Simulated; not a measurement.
BSiH₅F (charge −1): single-point calculation

The run: single-point calculation of BSiH₅F, charge −1, SMILES [H][Si-]([H])([H])([H])[H].[B]F. Method and program: B97M-V/6-311+G**, RKS.

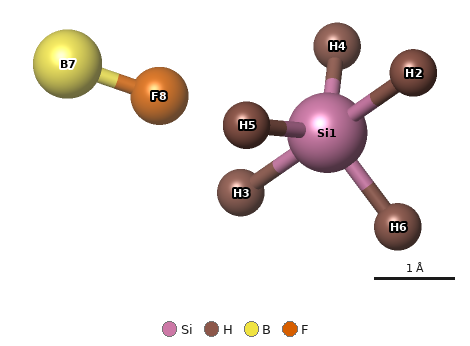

**Figure 1.** The input geometry (ball-and-stick view, seen at a tilt; atoms are numbered from 1 in the order of the input).

The input
```yaml
crystal:
  periodic: [false, false, false]
  atoms:
    - {symbol: Si, position_ang: [-0.000240, 0.000230, 0.001470]}
    - {symbol: H, position_ang: [-0.019890, -0.007790, 1.639910]}
    - {symbol: H, position_ang: [0.021790, 0.007860, -1.642440]}
    - {symbol: H, position_ang: [1.490630, 0.011850, 0.019200]}
    - {symbol: H, position_ang: [-0.757550, 1.285100, -0.002620]}
    - {symbol: H, position_ang: [-0.734730, -1.297250, -0.015520]}
    - {symbol: B, position_ang: [2.157610, 1.723880, -3.289370]}
    - {symbol: F, position_ang: [2.084810, 0.576610, -2.812930]}
basis:
  gaussian:
    orbitals: 6-311+G_st__st_.json
total_charge: -1
hamiltonian:
  xc: {name: B97M-V}
```

Run on 1 thread of Intel Xeon @ 2.70GHz, 189 GiB of memory available, shared host.

Launch command:
```bash
dft run job.yaml --threads 1 --pin off --max-ram 2610MiB --events-out events.jsonl --progress --plain --runs-dir runs
```

Output
```
Functional definition: B97M-V
  name "B97M-V"
  parameter cx00 = 1.000
  parameter cx01 = 1.308
  parameter cx02 = 1.901
  parameter cx10 = 0.416
  parameter cx11 = 3.070
  parameter css00 = 1.000
  parameter css02 = -1.855
  parameter css10 = -5.668
  parameter css32 = -20.497
  parameter css42 = -20.364
  parameter cos00 = 1.000
  parameter cos01 = 1.573
  parameter cos03 = -6.298
  parameter cos10 = 2.535
  parameter cos32 = -6.427
  parameter b = 6.0
  parameter c = 0.01
  gx(w, u) = cx00 + cx01*u + cx02*u^2 + (cx10 + cx11*u)*w
  gss(w, u) = css00 + css02*u^2 + css10*w + (css32*w^3 + css42*w^4)*u^2
  gos(w, u) = cos00 + cos01*u + cos03*u^3 + cos10*w + cos32*w^3*u^2
  exchange = spin_sum(e_x_unif_s*gx(b97_w, b97_u_x))
  correlation = spin_sum(e_c_pw_mod_same_spin*gss(b97_w, b97_u_same))
      + integral(e_c_pw_mod_opposite_spin*gos(b97_w_opposite, b97_u_opposite)) + vv10(b, c)
856 factors; their error is unknown
mean field evaluation 1: about -11344.8702 eV, gradient 4.0e1 eV
mean field evaluation 2: about -11320.0926 eV, gradient 7.9e1 eV
mean field evaluation 4: about -11348.5915 eV, gradient 2.8e0 eV
mean field evaluation 8: about -11348.6224 eV, gradient 2.5e-1 eV
mean field evaluation 16: about -11348.6129 eV, gradient 5.2e-5 eV
mean field -11348.61291983 eV, -417.0538324375 hartree, gradient 5.2e-5 eV, S^2 0.000000; 0 other end points of the search recorded, 0 dependent functions left out
reference -11348.61302541 eV, -417.0538363177 hartree; 17, 17 occupied and 88, 88 virtual orbitals, 856 factors
Total energy: -11348.61302541 eV, -417.0538363177 hartree
```

Summary

- outcome: converged
- total energy: −417.053836 hartree
- basis functions: 105
- SCF solution under orbital rotations: stable
- wall time: 8.1 s
- peak memory: 0.18 GiB
